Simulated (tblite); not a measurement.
**GaSiH6O− (SMILES [SiH3][O][GaH3-]): IPEA1-xTB**

Aim: the vertical singlet–triplet gap of GaSiH6O− at IPEA1-xTB, from 2 runs. 

The calculation is run with tblite 0.8.0.

9 further runs of the same task are left out: 2 that didn't finish, 7 set aside as unsound or not needed.

**1. The system as given**

GaSiH6O−: 9 atoms, total charge -1, spin state singlet. SMILES: `[SiH3][O][GaH3-]`. The shape comes from GFN2-xTB, which is rough for such elements, and wasn't checked as a minimum.

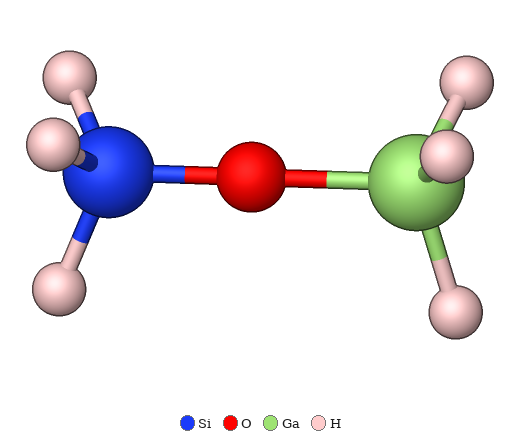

Viewed from a chosen angle; silicon blue, oxygen red, gallium green, hydrogen pink.

**2. Energy and gradient at IPEA1-xTB**

job.py reads:

```python
import json
import numpy as np
from ase import Atom, Atoms
from tblite.ase import TBLite
from ase.units import Hartree
from ase.units import Debye

atoms = Atoms([
    Atom("Si", (-0.829500, 1.119580, -0.902410)),
    Atom("O", (-0.039450, 0.047880, -0.050740)),
    Atom("Ga", (0.871640, -1.178050, 0.947780)),
    Atom("H", (-2.147230, 0.599490, -1.322200)),
    Atom("H", (-0.079060, 1.485790, -2.120730)),
    Atom("H", (-1.057490, 2.353160, -0.123250)),
    Atom("H", (2.200820, -1.467960, 0.187880)),
    Atom("H", (-0.039160, -2.439040, 1.044860)),
    Atom("H", (1.119440, -0.520860, 2.338810)),
])
start = atoms.get_positions()

atoms.calc = TBLite(method="IPEA1-xTB", charge=-1, accuracy=0.1, spin_polarization=1.0)
print(f"Energy: {atoms.get_potential_energy() / Hartree:.6f} Eh")
print(f"Dipole: {np.linalg.norm(atoms.get_dipole_moment()) / Debye:.4f} D")
print("Charges:", np.round(atoms.get_charges(), 4))
print("Forces (eV/angstrom):")
for a, F in zip(atoms, atoms.get_forces()):
    print(f"{a.symbol:<2} {F[0]:11.6f} {F[1]:11.6f} {F[2]:11.6f}")
json.dump(dict(energy=atoms.get_potential_energy(), forces=atoms.get_forces().tolist(), dipole=atoms.get_dipole_moment().tolist(), charges=atoms.get_charges().tolist(),
               symbols=atoms.get_chemical_symbols(), start=start.tolist(), final=atoms.positions.tolist()), open("results.json", "w"))
```

The run is started by

```sh
$ python job.py
```

The log of the run:

```text
------------------------------------------------------------
  cycle        total energy    energy error   density error
------------------------------------------------------------
      1     -11.88279860773  -1.1974368E+01   3.0854244E-01
      2     -11.91314783686  -3.0349229E-02   1.8561829E-01
      3     -11.86799639038   4.5151446E-02   7.6734868E-02
      4     -11.92567737954  -5.7680989E-02   9.3178850E-03
      5     -11.92611429150  -4.3691195E-04   1.8781510E-03
      6     -11.92613332081  -1.9029308E-05   5.0009736E-04
      7     -11.92613294306   3.7774396E-07   2.4496521E-04
      8     -11.92613341209  -4.6902619E-07   5.7795777E-05
      9     -11.92613343046  -1.8375104E-08   2.7590060E-06
     10     -11.92613343046   5.7944760E-12   1.8796531E-06
------------------------------------------------------------

 total:                                   0.024 sec
Energy: -11.926133 Eh
Dipole: 3.9249 D
Charges: [ 0.0946 -0.2895 -0.1547 -0.0844 -0.0844 -0.0843 -0.1325 -0.1324 -0.1324]
Forces (eV/angstrom):
Si    0.027309   -0.049994    0.022547
O    -1.080307    1.453881   -1.160946
Ga    0.886152   -1.197353    0.965094
H     0.679408    0.354223    0.179473
H    -0.461326   -0.131340    0.611519
H     0.071971   -0.601475   -0.479689
H    -0.124076    0.053715    0.029584
H     0.045433    0.134910   -0.036054
H    -0.044564   -0.016567   -0.131527
```

It took 0.52 s on 1 thread of Intel Xeon at 2.50GHz (Skylake/Cascade Lake), shared host.

**3. The triplet**

molecule.xyz reads:

```xyz
9

Si    -0.829500     1.119580    -0.902410
O     -0.039450     0.047880    -0.050740
Ga     0.871640    -1.178050     0.947780
H     -2.147230     0.599490    -1.322200
H     -0.079060     1.485790    -2.120730
H     -1.057490     2.353160    -0.123250
H      2.200820    -1.467960     0.187880
H     -0.039160    -2.439040     1.044860
H      1.119440    -0.520860     2.338810
```

calc.py reads:

```python
# IPEA1-xTB energy and gradient
import json
import numpy as np
from tblite.interface import Calculator
from tblite.interface import symbols_to_numbers

symbols = list(map(str, np.loadtxt("molecule.xyz", skiprows=2, usecols=0, dtype=str, ndmin=1)))
numbers = np.array(symbols_to_numbers(symbols))
positions = np.loadtxt("molecule.xyz", skiprows=2, usecols=(1, 2, 3), ndmin=2) / 0.52917721

calculator = Calculator("IPEA1-xTB", numbers, positions, charge=-1, uhf=2)
calculator.set("verbosity", 0)
calculator.set("accuracy", 0.1)
calculator.add("spin-polarization", 1.0)
wfn = calculator.singlepoint()

print(f"Total energy: {wfn.get('energy'):.8f} Eh")
eps = np.atleast_2d(wfn.get("orbital-energies")) * 27.211386
occ = np.atleast_2d(wfn.get("orbital-occupations"))
filled = occ.sum(axis=0) if eps.shape[0] == 1 else occ[0]
homo = np.nonzero(filled > 0.5)[0].max()
print("  MO   occupation   energy/eV")
for i in range(max(0, homo - 4), min(eps.shape[1], homo + 5)):
    print(f"{i + 1:4d} {filled[i]:10.4f} {eps[0, i]:12.4f}")
mu = wfn.get("dipole") * 2.541746
print(f"dipole: {np.linalg.norm(mu):.4f} D, components " + " ".join(f"{c:.4f}" for c in mu))
q = wfn.get("charges")
g = wfn.get("gradient")
print("atom     charge      dE/dx        dE/dy        dE/dz   (Eh/bohr)")
for i, s in enumerate(symbols):
    print(f"{s:<2}{i + 1:<3} {q[i]:9.4f} {g[i, 0]:12.7f} {g[i, 1]:12.7f} {g[i, 2]:12.7f}")
print(f"gradient norm {np.linalg.norm(g):.6f} Eh/bohr")
out = {k: np.asarray(wfn.get(k)).tolist() for k in ("energy", "gradient", "charges", "dipole", "orbital-energies", "orbital-occupations")}
out.update(symbols=symbols, positions=(positions * 0.529177210903).tolist())
json.dump(out, open("results.json", "w"))
```

The run is started by

```sh
$ python calc.py
```

The log of the run:

```text
Total energy: -11.71454607 Eh
  MO   occupation   energy/eV
   7     1.0000      -9.8190
   8     1.0000      -9.8159
   9     1.0000      -9.1633
  10     1.0000      -9.1619
  11     1.0000      -3.0222
  12     0.0000      -1.9572
  13     0.0000      -0.6882
  14     0.0000      -0.6817
  15     0.0000      -0.1712
dipole: 1.2651 D, components -0.6179 0.8772 -0.6702
atom     charge      dE/dx        dE/dy        dE/dz   (Eh/bohr)
Si1     -0.0909    0.0027768   -0.0031607    0.0029973
O 2     -0.2726    0.0031997   -0.0043527    0.0034006
Ga3     -0.2092   -0.0045601    0.0064749   -0.0050532
H 4     -0.0555   -0.0127762   -0.0185439    0.0018229
H 5     -0.0548    0.0192678   -0.0048244   -0.0104800
H 6     -0.0551    0.0041491    0.0084865    0.0202729
H 7     -0.0870   -0.0013678    0.0053911   -0.0067525
H 8     -0.0878   -0.0067558    0.0029462   -0.0046376
H 9     -0.0873   -0.0039336    0.0075830   -0.0015704
gradient norm 0.043572 Eh/bohr
```

Run time: 0.44 s. Hardware: 1 thread of Intel Xeon at 2.50GHz (Skylake/Cascade Lake), shared host.

**4. Outcome**

Level: IPEA1-xTB.

| quantity | value |
| --- | --- |
| singlet: total energy | -11.92613 Eh |
| singlet: largest force on an atom | 2.151 eV/Å |
| triplet: total energy | -11.71455 Eh |
| triplet: HOMO energy (as the program lists it) | -3.02 eV |
| triplet: LUMO energy (as the program lists it) | -1.96 eV |
| triplet: largest force on an atom | 1.162 eV/Å |
| vertical energy of the triplet above the singlet | 5.758 eV |

At this shape the triplet lies 5.76 eV (556 kJ/mol) above the singlet. For an anion a state so high probably lies above electron detachment. The largest force (singlet) is 2.15 eV/Å: the shape isn't a stationary point for this species at this level.
